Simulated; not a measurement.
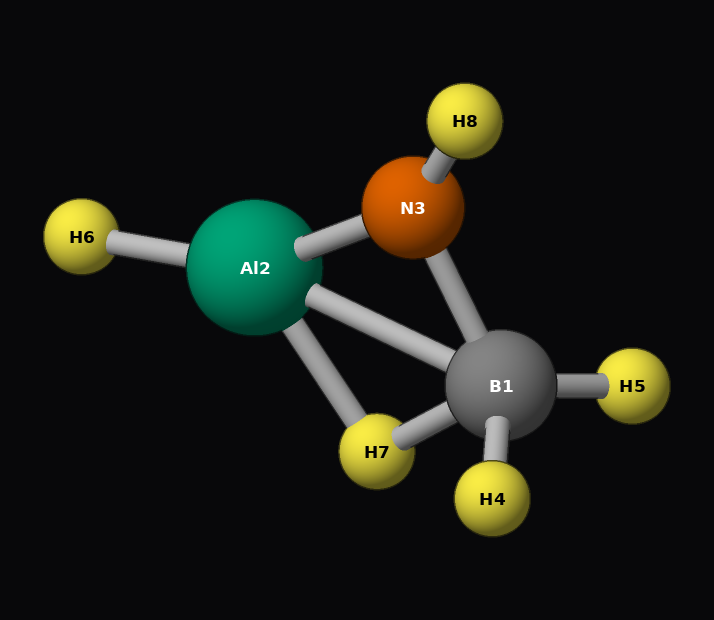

The questions are on Mulliken charges. Computed geometry: PBE-D4/def2-SVP optimisation. No frequency run is at hand to confirm it as a minimum. Level of theory: RKS PBE-D4/def2-SVP.

Give the Mulliken charges atom by atom.

```json
{"atom": "B1", "value (e)": "−0.11"}
{"atom": "Al2", "value (e)": "0.47"}
{"atom": "N3", "value (e)": "−0.25"}
{"atom": "H4", "value (e)": "−0.02"}
{"atom": "H5", "value (e)": "−0.02"}
{"atom": "H6", "value (e)": "−0.07"}
{"atom": "H7", "value (e)": "−0.09"}
{"atom": "H8", "value (e)": "0.11"}
```

Mulliken values depend strongly on the basis set and can even reverse the polarity of a bond.

Time and hardware: the run behind this (8 atoms in its input) took 21 s of wall time on 2 threads of Intel Xeon Platinum 8259CL. The host was shared, and the program was a development build.
